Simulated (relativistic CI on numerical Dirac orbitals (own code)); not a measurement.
Run report: Ni⁴⁺, relativistic CI calculation

System: Ni⁴⁺.
Method: Dirac-Coulomb-Breit CI, KLI orbitals optimised for each configuration, model QED (radiative potential, 1s self-energy scaled to tabulated hydrogen-like ionisation energies), valence Slater integrals scaled by 0.7, multiplet model of core-to-valence dipole absorption in a parametric crystal field (relativistic CI on numerical Dirac orbitals, in-house).

**Input**
```
atom Ni  Z=28  charge=4  electrons=24
nucleus A=58  rms_radius_fm=3.7757
hamiltonian dirac-coulomb  breit=on  qed=on  c_scale=1
orbitals kli  potential=per-configuration
slater_scale 0.7
correlation none
mixing on
configurations
  [Ar] 3d6
  [He] 2s2 2p5 3s2 3p6 3d7
end
absorption L2,3 T=10 lorentz=0.24 gauss=0.3
crystal_field Td 10Dq=-21800
```

The program writes its results to a structured record and prints no log; tables and figures of this report are taken from that record.

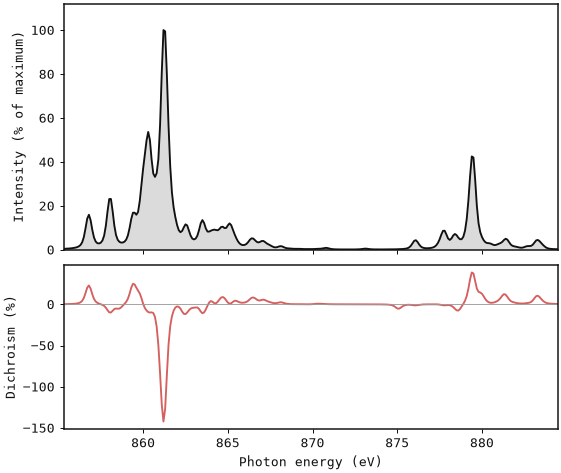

Fig. 1: L₂,₃ X-ray absorption of Ni⁴⁺ (nickel, Z = 28), [Ar] 3d⁶, in a field of Td symmetry with 10Dq = −21,800 cm⁻¹. Multiplet model: relativistic Dirac–Coulomb–Breit theory, one configuration a step, Slater integrals scaled by 0.7, 10 K, Voigt broadening (Lorentzian 0.24 eV, Gaussian 0.3 eV full widths), computed with a radial Dirac CI code. Dichroism is for the ground state at zero temperature, magnetised by an exchange field of 10 meV on Sz. The main maxima lie at 856.8 eV (16), 858.1 eV (23), 859.5 eV (17), 860.3 eV (54), 861.2 eV (100), 862.5 eV (12), 863.5 eV (14), 864.7 eV (10), 865.1 eV (12), 877.8 eV (9), 878.4 eV (7) and 879.4 eV (42), heights in % of the largest; the centroid is at 865.0 eV. The lower edge holds 0.79 of the intensity (branching ratio, edges parted at 872 eV, split at the minimum of the curve and uncertain by about 0.02), and the core spin-orbit splitting of the orbitals is 18.1 eV. The ground state has S = 1.94. The circular dichroism (Δm = −1 less Δm = +1) is largest at 861.2 eV, −142 % of the isotropic maximum; its integrals over the lower and upper edge are −0.080 and 0.050 of the sum over the three polarisations. The magnetised ground state has ⟨Lz⟩ = −0.22 and ⟨Sz⟩ = −1.82.

**Key numbers**

```tsv
quantity	value
outcome	converged
hardware	1 CPU thread, shared host
```

**Notes**

Limits: free-ion energies, so absolute edge positions are off by a few eV from solids.
